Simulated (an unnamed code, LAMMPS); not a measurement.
# Which site? N in place of O in amorphous Al2O3 (155 atoms), part 2 of 2

Aim: make N in place of O at several sites of amorphous Al2O3 (155 atoms), relax each, and compare their energies.

unnamed code; Kohn-Sham DFT, PBE, PAW (set soft_2), plane waves.

The cell: 62 Al and 93 O. The quench rate of 20 K/ps far exceeds what a furnace or splat quench reaches. The starting topology of bonds comes from the classical model. Only the Γ point is sampled, in a cell whose shortest periodic width is 12 Å.

So far. Step 2 (Single point at the start): The r.m.s. force at the start is 0.38 eV/Å. Step 3 (Relaxation): The relaxation converged after 8 steps, 2.92 eV below its start, with a largest force component of 0.028 eV/Å.

### 5. N on a site of O, site O65

The site has 2 bonded neighbours (Al2) at 1.72 Å on average, by cutoffs that count no bonds between two metal atoms or like ions. The change is made in the relaxed cell and the atoms are relaxed again, with spin allowed.

File input.yaml:

```yaml
crystal:
  lattice:
    - [12.4819, 0.0, 0.0]
    - [0.0, 12.4819, 0.0]
    - [0.0, 0.0, 12.4819]
  atoms:
    [... atom lines 1 to 61 left out ...]
    - { symbol: Al, position: [0.49156, 0.83715, 0.98553] }
    - { symbol: O, position: [0.05405, 0.57551, 0.05965] }
    - { symbol: O, position: [0.11969, 0.5539, 0.34372] }
    - { symbol: "N", position: [0.55841, 0.97362, 0.25391], spin: 0.6 }
    - { symbol: O, position: [0.44607, 0.95394, 0.64247] }
    - { symbol: O, position: [0.90054, 0.34607, 0.89184] }
    - { symbol: O, position: [0.72964, 0.20041, 0.79341] }
    [... atom lines 69 to 155 left out ...]
magnetization:
  spin_polarized: true
kpoints:
  mp_grid: { grid: [1, 1, 1] }
hamiltonian:
  xc: pbe
scf:
  occupations: { method: fermi_dirac, width: 0.025 }
  lower_state_search: "off"
output:
  forces: true
  eigenvalues: true
relax:
  f_tol: 0.05
  max_steps: 90
```

On the command line:

```sh
$ dft run input.yaml --threads 8 --pin off --max-ram 15872MiB --backend cpu --events-out ev --progress --plain --runs-dir out
```

Numbers of over 12 decimals in the logs are rounded to 6 here.

The log of the run:

```text
[...]
Crystal: 155 atoms, lattice volume = 1944.653 Å³
Basis set: ecut = 420 eV, 38089 PW (Γ), exchange–correlation on 180×180×180 points (8 copies of the dense FFT grid, shifted against one another)
Bands: 528, of which v1, the nominal top of the filled ones, is band 372 counted from 1 (371 counted from 0)
Symmetry: 1 space group operations
[...]
k-points: 1
[...]
Starting moments: Σ|m| = 1.8 μB on 3 of 155 sites
[...]
SCF iter   1: F=—  HF=-86209.026874 eV  |F-HF|=—  |Δ(HF+E_count)|=         —  Δρ=6.18e-2 (↑6.00e-2 ↓6.18e-2)  dr2=3.23e2  dr2_m=2.72e-1  M=0.001 μB ∫|m|=0.212 μB  β_m=0.30  ethr=3.10e-3  ⟨swp⟩=6.0  Hψ=4538  notcnv=0  defer=97
[...]
spin=Collinear: Resta preconditioning applied to the charge; magnetization (m = ρ↑ − ρ↓) channel mixes plain (no charge-response kernel on spin).
SCF iter   2: F=—  HF=-86135.394789 eV  |F-HF|=—  |Δ(HF+E_count)|=    7.36e1  Δρ=2.72e-2 (↑2.65e-2 ↓2.72e-2)  dr2=6.58e1  dr2_m=2.85e-1  M=1.000 μB ∫|m|=1.062 μB  β_m=0.30  ethr=3.10e-3  ⟨swp⟩=3.0  Hψ=1990  notcnv=0  defer=298
[...]
SCF iter   8: F=—  HF=-86120.479552 eV  |F-HF|=—  |Δ(HF+E_count)|=   2.28e-2  Δρ=8.68e-4 (↑8.33e-4 ↓8.68e-4)  dr2=1.96e-3  dr2_m=1.25e-2  M=1.000 μB ∫|m|=1.061 μB  β_m=0.30  ethr=1.19e-6  ⟨swp⟩=2.0  Hψ=1332  notcnv=0  defer=298
[...]
spin-set hold released at iteration 8 (site moments contracting): the magnetisation degrees of freedom join the quasi-Newton model from the next iteration; the mixer history was flushed
SCF iter   9: F=—  HF=-86120.486896 eV  |F-HF|=—  |Δ(HF+E_count)|=   7.34e-3  Δρ=6.65e-4 (↑6.29e-4 ↓6.65e-4)  dr2=1.24e-3  dr2_m=7.21e-3  M=1.000 μB ∫|m|=1.063 μB  β_m=0.65  ethr=2.64e-7  ⟨swp⟩=2.0  Hψ=1615  notcnv=0  defer=298
[...]
SCF iter  13: F=-86120.497594 eV  HF=-86120.497597 eV  |F-HF|=3.34e-6  |Δ(HF+E_count)|=   9.86e-6  Δρ=1.58e-5 (↑1.06e-5 ↓1.58e-5)  dr2=6.92e-6  dr2_m=1.07e-6  M=1.000 μB ∫|m|=1.077 μB  ethr=1.50e-9  ⟨swp⟩=3.0  Hψ=3645  notcnv=0
SCF 1 converged in 13 iterations: F = -86120.497594 eV  dr2 = 6.92e-6
[...]
relax step   1: F+E_penalty+E_count = -86120.49759413 eV  Δ(F+E_penalty+E_count) = +0.000e0 eV  max|allowed force component| = 2.099e0 eV/Å  Δτ_max = 0.0000 Å  (13 SCF iters, dr2 threshold 6.25e-5 eV, accepted)
[... from here on, the SCF cycles and remarks between the steps are left out ...]
relax step   2: F+E_penalty+E_count = -86120.66207573 eV  Δ(F+E_penalty+E_count) = -1.645e-1 eV  max|allowed force component| = 1.179e0 eV/Å  Δτ_max = 0.0483 Å  (7 SCF iters, dr2 threshold 1.00e-4 eV, accepted)
relax step   3: F+E_penalty+E_count = -86120.78056391 eV  Δ(F+E_penalty+E_count) = -1.185e-1 eV  max|allowed force component| = 4.435e-1 eV/Å  Δτ_max = 0.0690 Å  (7 SCF iters, dr2 threshold 8.69e-5 eV, accepted)
relax step   4: F+E_penalty+E_count = -86120.91079907 eV  Δ(F+E_penalty+E_count) = -1.302e-1 eV  max|allowed force component| = 3.282e-1 eV/Å  Δτ_max = 0.2000 Å  (8 SCF iters, dr2 threshold 2.78e-5 eV, accepted)
relax step   5: F+E_penalty+E_count = -86120.94292608 eV  Δ(F+E_penalty+E_count) = -3.213e-2 eV  max|allowed force component| = 2.914e-1 eV/Å  Δτ_max = 0.0573 Å  (6 SCF iters, dr2 threshold 1.52e-5 eV, accepted)
relax step   6: F+E_penalty+E_count = -86120.95621531 eV  Δ(F+E_penalty+E_count) = -1.329e-2 eV  max|allowed force component| = 7.192e-2 eV/Å  Δτ_max = 0.0171 Å  (5 SCF iters, dr2 threshold 4.65e-5 eV, accepted)
relax step   7: F+E_penalty+E_count = -86120.95887411 eV  Δ(F+E_penalty+E_count) = -2.659e-3 eV  max|allowed force component| = 1.898e-1 eV/Å  Δτ_max = 0.0153 Å  (8 SCF iters, accepted)
relax step   8: F+E_penalty+E_count = -86120.96103085 eV  Δ(F+E_penalty+E_count) = -2.157e-3 eV  max|allowed force component| = 5.635e-2 eV/Å  Δτ_max = 0.0130 Å  (8 SCF iters, accepted)
relax step   9: F+E_penalty+E_count = -86120.96182567 eV  Δ(F+E_penalty+E_count) = -7.948e-4 eV  max|allowed force component| = 2.622e-2 eV/Å  Δτ_max = 0.0052 Å  (7 SCF iters, accepted)
SCF converged after 7 iterations
Magnetization: 1.0000 μB (372.0000 up, 371.0000 down)
Absolute magnetization: 1.0881 μB (∫|ρ↑−ρ↓|, with the PAW one-centre terms)
[...]
Per-site moments (μB) at R_I (Å): [(-1.5275146416618237e-6, 0.702272), (0.000516162, 0.766851), (4.0165877754780053e-7, 0.712093), (-5.9309149349297006e-5, 0.704101), (1.195090647268049e-6, 0.725247), [...]
Free energy (F): -86120.961826 eV
[...]
Internal energy: -86120.961825 eV  (E = F + TS)
E sigma→0 (E₀):  -86120.961826 eV
Entropy (-TS):   -0.000000 eV (-0.000 meV/atom)
Fermi energy:    4.438826 eV
[...]
--- Forces (eV/Å), atoms counted from 1 ---
  atom   1  Al    -0.00054701    -0.00667427     0.00056152
  atom   2  Al    -0.00615189    -0.00249386     0.00386684
  atom   3  Al    -0.00036516    -0.00251183     0.00207080
  atom   4  Al     0.00027436    -0.00403324    -0.00505234
  atom   5  Al    -0.00069961    -0.00025579    -0.00080073
  atom   6  Al    -0.00142920    -0.00217425    -0.00407213
  atom   7  Al     0.00095854     0.00638285    -0.00221166
  atom   8  Al    -0.00134713     0.00085086     0.00022703
  atom   9  Al     0.00661131     0.00786390     0.00900563
  atom  10  Al     0.00154892     0.00003325    -0.00073051
  atom  11  Al    -0.00214327    -0.00250531     0.00774101
  atom  12  Al     0.00587712     0.00566434     0.00413528
  atom  13  Al    -0.00056481     0.00396047    -0.00075832
  atom  14  Al    -0.00304588    -0.00240791    -0.00104039
[...]
atom 154  O     -0.00334719     0.00124859    -0.00181944
  atom 155  O     -0.00016376     0.00121287     0.00016669
  max |Σ_I F_I| component: 5.48e-5 eV/Å
--- Band table (eV) ---
[...]
--- Relaxed structure (9 steps of the walk, 9 accepted, 0 SCFs on fresh bases) ---
  F+E_penalty+E_count = -86120.96182567 eV   max|allowed force component| = 2.622e-2 eV/Å
  atoms:
    - { symbol: Al, position: [0.304880, 0.671620, 0.016440] }
    - { symbol: Al, position: [0.856438, 0.928188, 0.466710] }
    - { symbol: Al, position: [0.190597, 0.590429, 0.811699] }
    - { symbol: Al, position: [0.439552, 0.878907, 0.526901] }
[...]
- { symbol: O, position: [0.329144, 0.154621, 0.941084] }
```

Elapsed: 7 min, on 8 threads of Arm Neoverse V1, shared host; peak memory 5.1 GiB.

The relaxation converged after 9 steps, 0.464 eV below its start, with a largest force component of 0.026 eV/Å.

A closer look about the N atom, after relaxation: 10 atoms, nearest first, numbered in the order of the input, with positions taken from that point.

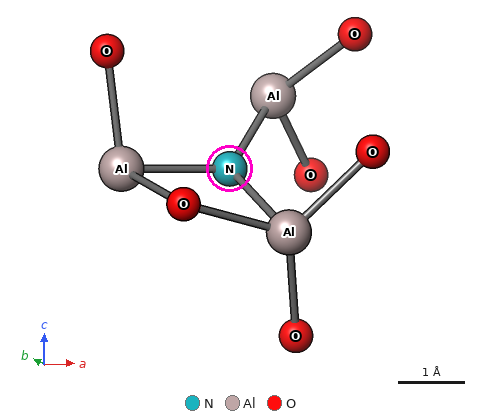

The atoms of the table, within 2.8 Å (arrows a, b, c point along x, y, z); some may hide others; the central atom is ringed.

```
atom      x      y      z  distance (Å)  bonds  moment (μB)
 N65   0.00   0.00   0.00          0.00      3         0.56
Al11  -1.81  -0.41   0.10          1.86      4         0.00
Al35   1.00   1.25   0.95          1.86      4         0.00
Al55   0.45  -1.91  -0.77          2.11      5         0.00
O117  -1.28  -2.19  -0.26          2.55      3         0.01
O129   1.72  -2.11   0.45          2.76      3         0.01
 O83  -2.03  -0.38   1.91          2.81      3         0.04
O144   2.01   0.13   2.00          2.83      3         0.01
O109   1.82   2.15  -0.39          2.84      3         0.01
O145   0.72  -1.27  -2.44          2.85      3         0.02
```

The column of bonds counts only the pairs O-Al within 2.38 Å, Al-N within 2.25 Å; other neighbours, such as metal atoms beside each other in a compound, aren't counted, and periodic images can show an atom twice.

The largest move is 0.34 Å, by Al55.

### 6. N on a site of O, site O89

The site has 4 bonded neighbours (Al4) at 2.05 Å on average. 

Input and log are left out; they have the form of those shown for this kind of step.

It took 6.5 min on 8 threads of Arm Neoverse V1, shared host; peak memory 5.1 GiB; 51 min of CPU time.

The relaxation converged after 9 steps, 0.254 eV below its start, with a largest force component of 0.045 eV/Å.

### 7. N on a site of O, site O137

The site has 3 bonded neighbours (Al3) at 1.82 Å on average. 

Input and log are left out; they have the form of those shown for this kind of step.

Run time: 3.6 min. Hardware: 8 threads of Arm Neoverse V1, shared host; peak memory 5.1 GiB.

The relaxation converged after 5 steps, 0.165 eV below its start, with a largest force component of 0.050 eV/Å.

The surroundings of the N atom, after relaxation, nearest first, numbered as they follow in the input and with coordinates relative to it.

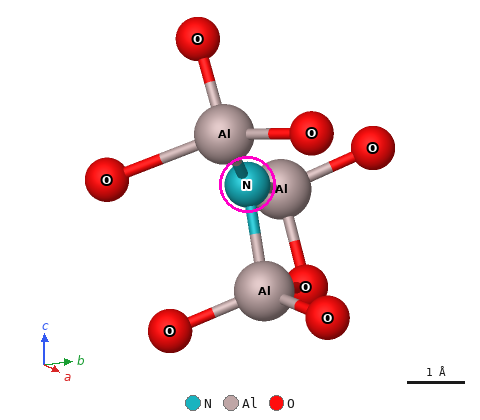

The atoms of the table, within 3.1 Å (arrows a, b, c point along x, y, z); some may hide others; the central atom is ringed.

```
atom      x      y      z  distance (Å)  bonds  moment (μB)
N137   0.00   0.00   0.00          0.00      3         0.53
 Al9   0.96  -0.95   1.23          1.82      5         0.00
Al61   0.70   0.03  -1.78          1.91      4         0.00
Al29  -1.30   1.31  -0.51          1.91      4         0.00
O112  -0.41   1.40  -2.08          2.54      3         0.02
 O89  -0.36  -2.59   0.24          2.63      4         0.08
O133   0.16  -1.53  -2.49          2.93      3         0.01
O111   2.52   0.00   1.53          2.94      3         0.01
O113   0.08  -1.08   2.77          2.97      3         0.00
 O64  -0.87   2.88   0.20          3.02      3         0.02
O147   2.33   0.49  -1.92          3.05      2         0.01
```

The column of bonds counts only the pairs O-Al within 2.43 Å, Al-N within 2.33 Å; other neighbours, such as metal atoms beside each other in a compound, aren't counted, and periodic images can show an atom twice.

The largest move is 0.09 Å, by Al29.

### 8. N on a site of O, site O86

The site has 3 bonded neighbours (Al3) at 1.81 Å on average. 

Input and log are left out; they have the form of those shown for this kind of step.

The job ended after 19 min (8 threads of Arm Neoverse V1, shared host; peak memory 5.1 GiB; 2.5 h of CPU time).

The relaxation converged after 28 steps, 0.445 eV below its start, with a largest force component of 0.048 eV/Å.

### 9. N on a site of O, site O102

The site has 3 bonded neighbours (Al3) at 1.84 Å on average. 

input.yaml, the sections that differ from step 5:

```yaml
crystal:
  lattice:
    - [12.4819, 0.0, 0.0]
    - [0.0, 12.4819, 0.0]
    - [0.0, 0.0, 12.4819]
  atoms:
    [... atom lines 1 to 98 left out ...]
    - { symbol: O, position: [0.93133, 0.13118, 0.26543] }
    - { symbol: O, position: [0.5752, 0.17663, 0.3844] }
    - { symbol: O, position: [0.07609, 0.44969, 0.53102] }
    - { symbol: "N", position: [0.82631, 0.92745, 0.14379], spin: 0.6 }
    - { symbol: O, position: [0.1822, 0.35445, 0.9684] }
    - { symbol: O, position: [0.85731, 0.93956, 0.61469] }
    - { symbol: O, position: [0.49656, 0.55013, 0.25608] }
    [... atom lines 106 to 155 left out ...]
# magnetization, kpoints, hamiltonian, scf, output, relax: as in step 5
```

The log of the run:

```text
[...]
Crystal: 155 atoms, lattice volume = 1944.653 Å³
Basis set: ecut = 420 eV, 38089 PW (Γ), exchange–correlation on 180×180×180 points (8 copies of the dense FFT grid, shifted against one another)
Bands: 528, of which v1, the nominal top of the filled ones, is band 372 counted from 1 (371 counted from 0)
Symmetry: 1 space group operations
[...]
k-points: 1
[...]
Starting moments: Σ|m| = 2.4 μB on 4 of 155 sites
[...]
SCF iter   1: F=—  HF=-86209.450317 eV  |F-HF|=—  |Δ(HF+E_count)|=         —  Δρ=6.15e-2 (↑5.98e-2 ↓6.15e-2)  dr2=3.18e2  dr2_m=3.13e-1  M=0.002 μB ∫|m|=0.293 μB  β_m=0.30  ethr=3.10e-3  ⟨swp⟩=6.0  Hψ=4541  notcnv=0  defer=96
[...]
SCF iter   2: F=—  HF=-86136.326798 eV  |F-HF|=—  |Δ(HF+E_count)|=    7.31e1  Δρ=2.71e-2 (↑2.61e-2 ↓2.71e-2)  dr2=6.97e1  dr2_m=1.41e-1  M=0.163 μB ∫|m|=0.387 μB  β_m=0.30  ethr=3.10e-3  ⟨swp⟩=3.0  Hψ=1981  notcnv=0  defer=298
[...]
spin=Collinear: Kerker preconditioning applied to the charge; magnetization (m = ρ↑ − ρ↓) channel mixes plain (no charge-response kernel on spin).
SCF iter   3: F=—  HF=-86122.528139 eV  |F-HF|=—  |Δ(HF+E_count)|=    1.38e1  Δρ=1.83e-2 (↑1.64e-2 ↓1.83e-2)  dr2=1.46e1  dr2_m=2.35e-1  M=0.997 μB ∫|m|=1.262 μB  β_m=0.30  ethr=3.10e-3  ⟨swp⟩=2.5  Hψ=1684  notcnv=0  defer=298
SCF iter   4: F=—  HF=-86121.420795 eV  |F-HF|=—  |Δ(HF+E_count)|=    1.11e0  Δρ=1.31e-2 (↑1.18e-2 ↓1.31e-2)  dr2=7.95e0  dr2_m=1.39e-1  M=1.000 μB ∫|m|=1.092 μB  β_m=0.30  ethr=1.96e-3  ⟨swp⟩=1.5  Hψ=1217  notcnv=0  defer=298
[...]
SCF iter   9: F=—  HF=-86121.271767 eV  |F-HF|=—  |Δ(HF+E_count)|=   2.90e-2  Δρ=2.17e-3 (↑9.66e-4 ↓2.17e-3)  dr2=2.52e-1  dr2_m=2.75e-2  M=1.000 μB ∫|m|=1.062 μB  β_m=0.30  ethr=6.42e-5  ⟨swp⟩=3.0  Hψ=1344  notcnv=0  defer=298
[...]
SCF iter  16: F=-86121.262646 eV  HF=-86121.262641 eV  |F-HF|=5.05e-6  |Δ(HF+E_count)|=   2.65e-5  Δρ=1.45e-5 (↑1.10e-5 ↓1.45e-5)  dr2=1.75e-5  dr2_m=4.39e-7  M=0.997 μB ∫|m|=1.081 μB  ethr=8.41e-9  ⟨swp⟩=15.5  Hψ=6055  notcnv=0
SCF 1 converged in 16 iterations: F = -86121.262646 eV  dr2 = 1.75e-5
[...]
relax step   1: F+E_penalty+E_count = -86121.26264586 eV  Δ(F+E_penalty+E_count) = +0.000e0 eV  max|allowed force component| = 7.143e-1 eV/Å  Δτ_max = 0.0000 Å  (16 SCF iters, dr2 threshold 6.25e-5 eV, accepted)
[...]
relax step   2: F+E_penalty+E_count = -86121.38284039 eV  Δ(F+E_penalty+E_count) = -1.202e-1 eV  max|allowed force component| = 4.011e-1 eV/Å  Δτ_max = 0.0556 Å  (7 SCF iters, dr2 threshold 3.19e-5 eV, accepted)
[...]
relax step   3: F+E_penalty+E_count = -86121.43996103 eV  Δ(F+E_penalty+E_count) = -5.712e-2 eV  max|allowed force component| = 1.435e-1 eV/Å  Δτ_max = 0.0502 Å  (8 SCF iters, dr2 threshold 1.01e-5 eV, accepted)
[...]
relax step   4: F+E_penalty+E_count = -86121.44737982 eV  Δ(F+E_penalty+E_count) = -7.419e-3 eV  max|allowed force component| = 1.203e-1 eV/Å  Δτ_max = 0.0192 Å  (7 SCF iters, dr2 threshold 2.63e-6 eV, accepted)
[...]
relax step   5: F+E_penalty+E_count = -86121.45588800 eV  Δ(F+E_penalty+E_count) = -8.508e-3 eV  max|allowed force component| = 6.428e-2 eV/Å  Δτ_max = 0.0440 Å  (9 SCF iters, accepted)
[...]
relax step   6: F+E_penalty+E_count = -86121.45506590 eV  Δ(F+E_penalty+E_count) = +8.221e-4 eV  max|allowed force component| = 2.391e-1 eV/Å  Δτ_max = 0.0265 Å  (9 SCF iters, rejected (line search))
[...]
relax step   7: F+E_penalty+E_count = -86121.45896544 eV  Δ(F+E_penalty+E_count) = -3.077e-3 eV  max|allowed force component| = 3.168e-2 eV/Å  Δτ_max = 0.0131 Å  (9 SCF iters, accepted)
SCF converged after 9 iterations
Magnetization: 1.0000 μB (372.0000 up, 371.0000 down)
Absolute magnetization: 1.0888 μB (∫|ρ↑−ρ↓|, with the PAW one-centre terms)
[...]
Per-site moments (μB) at R_I (Å): [(-1.0933879921673159e-7, 0.701409), (1.0092677880341611e-5, 0.768482), (-2.8611969913517787e-6, 0.711626), (-5.965547049610649e-7, 0.701920), (7.4636131396862546e-6, 0.725549), [...]
Free energy (F): -86121.458965 eV
[...]
Internal energy: -86121.458963 eV  (E = F + TS)
E sigma→0 (E₀):  -86121.458964 eV
Entropy (-TS):   -0.000002 eV (-0.000 meV/atom)
Fermi energy:    4.222398 eV
[...]
Σ components = -86121.458965   (vs F -86121.458965, Δ=0.00e0)
--- Forces (eV/Å), atoms counted from 1 ---
  atom   1  Al    -0.00004284    -0.00297273    -0.00059065
  atom   2  Al    -0.00905494    -0.00105934     0.00636641
  atom   3  Al     0.00237758    -0.00344119     0.00087696
  atom   4  Al     0.00409575    -0.00430139    -0.00646023
[...]
atom 155  O      0.00090027    -0.00077428    -0.00194008
  max |Σ_I F_I| component: 1.14e-4 eV/Å
--- Band table (eV) ---
[...]
--- Relaxed structure (7 steps of the walk, 6 accepted, 0 SCFs on fresh bases) ---
  F+E_penalty+E_count = -86121.45896544 eV   max|allowed force component| = 3.168e-2 eV/Å
  atoms:
    - { symbol: Al, position: [0.305702, 0.670857, 0.017544] }
    - { symbol: Al, position: [0.856383, 0.926879, 0.465545] }
    - { symbol: Al, position: [0.191252, 0.590216, 0.812611] }
    - { symbol: Al, position: [0.437936, 0.877970, 0.529686] }
[...]
- { symbol: O, position: [0.329771, 0.156355, 0.939722] }
```

Wall time 5.4 min (8 threads); peak memory 5.1 GiB.

The relaxation converged after 7 steps, 0.196 eV below its start, with a largest force component of 0.032 eV/Å.

### 10. N on a site of O, site O140

The site has 2 bonded neighbours (Al2) at 1.72 Å on average. 

Input and log are left out; they have the form of those shown for this kind of step.

The job ended after 4.5 min (8 threads of Arm Neoverse V1, shared host; peak memory 5.1 GiB; 35 min of CPU time).

The relaxation converged after 5 steps, 0.288 eV below its start, with a largest force component of 0.045 eV/Å.

### 11. The sites compared

All these cells hold the same atoms, so their energies can be compared with no chemical potential.

```
site  neighbours  mean distance (Å)  atoms within 6 Å  energy over the best site (eV)  before relaxation (eV)  gain on relaxing (eV)  moment (μB)
O102         Al3               1.84                73                            0.00                    0.00                   0.20          1.0
 O89         Al4               2.05                73                            0.28                    0.34                   0.25          1.0
O137         Al3               1.82                74                            0.31                    0.27                   0.16          1.0
 O86         Al3               1.81                73                            0.45                    0.70                   0.44          1.0
O140         Al2               1.72                73                            0.46                    0.55                   0.29          1.0
 O65         Al2               1.72                76                            0.50                    0.77                   0.46          1.0
```

Neighbours are those of the relaxed host within 2.38 Å (O-Al); other pairs aren't counted.

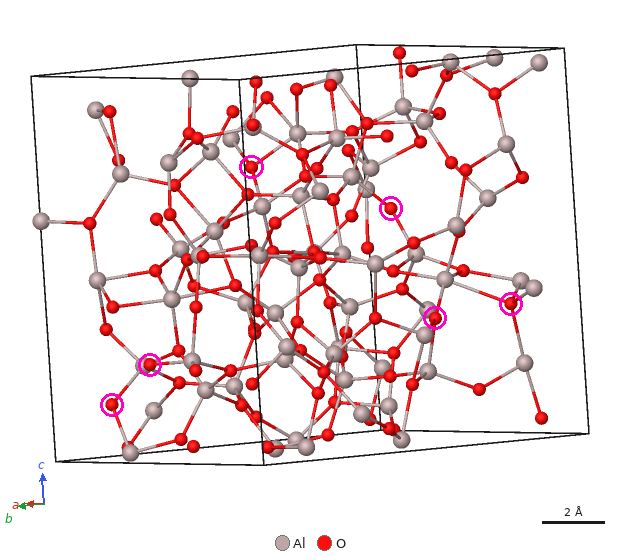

The relaxed cell with the tried sites ringed. Bonds to atoms that aren't drawn are left out. Some periodic images of atoms are drawn too.

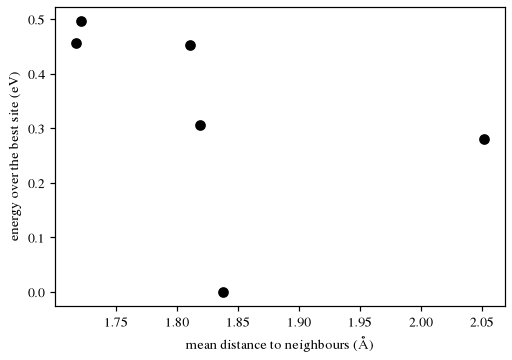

Site energy against the site's surroundings.

### 12. Findings

The cheapest site is O102 (3 neighbours, Al3); the dearest, O65 (2 neighbours, Al2), costs 0.50 eV more. By coordination the energies over the best site are 0.46 to 0.50 eV with 2 neighbours, 0.00 to 0.45 eV with 3 neighbours and 0.28 eV with 4 neighbours. Relaxation gains 0.16 to 0.46 eV and leaves the best site the same.

**Limits.** Defects are neutral and interact with their images. The reference ran with fixed occupations, but 6 of the 6 defect cells with fermi-dirac smearing of 0.025 eV, spin polarised. In a disordered cell the relaxation can also rearrange atoms far from the site. In the spin-polarised runs the search for a state of lower energy was switched off. Only 6 of the 93 O sites were tried; unless symmetry makes the others alike to these, a cheaper one may exist. A local or semilocal functional tends to spread out the unpaired spin of such defects. The pressure of -2.0 GPa means that a free cell would contract at this level.

The DFT runs together took 49 min of wall time.

[Logs are printed without paths, hosts, clocks, repeated set-up lines and the standing remarks that a program may print on its own settings, such as how far it seeks lower states.]

[Hosts, paths, dates, database ids (printed as entryN), source tags and the programs' standing remarks are cut or masked in the printed files.]
